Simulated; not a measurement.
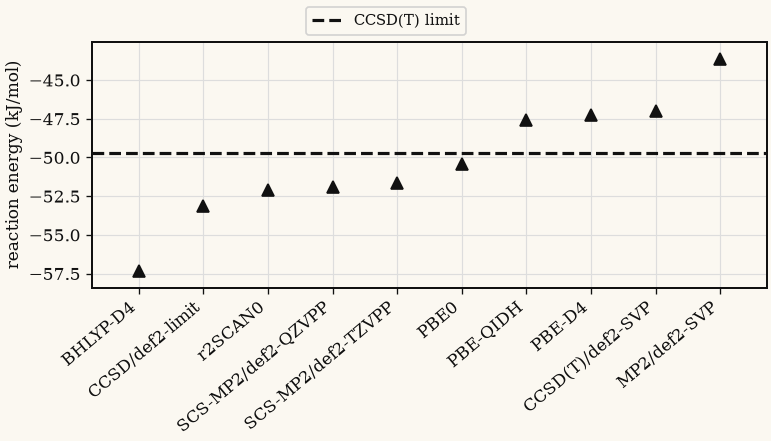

Electronic reaction energy of C₃H₉NSi (CC(C)[Si]N) [singlet] + HF (F) → C₃H₇FSi (CC(C)[Si]F) [singlet] + NH₃ (N) (SMILES in brackets) at several levels (functionals in def2-TZVPP unless a basis is named), isolated molecules at PBE0-D4 triple-zeta geometries, minima by their frequencies, no zero-point or thermal terms. The line is frozen-core CCSD(T) at the basis limit (MP2 extrapolated from triple and quadruple zeta, plus CCSD(T) less MP2 in a smaller set). PBE-QIDH holds a correlation term that converges slowly with the basis, so part of the distance to the limit is basis error. No dispersion term is added to r2SCAN0, PBE0 and PBE-QIDH. The distance of SCS-MP2/def2-QZVPP, SCS-MP2/def2-TZVPP, CCSD(T)/def2-SVP and MP2/def2-SVP to the limit includes basis error.

> What range do the values span, the line included?

From −57.3 kJ/mol (BHLYP-D4) to −43.6 kJ/mol (MP2/def2-SVP).

> What do zero-point energy and temperature add?

Zero-point change 0.6 kJ/mol; at 298.15 K and 1 bar the CCSD(T) limit plus thermal terms gives an enthalpy of reaction of −48.2 and a free energy of −54.6 kJ/mol (harmonic PBE0-D4 modes, ideal gas).

Caveats: one conformer of each flexible molecule.
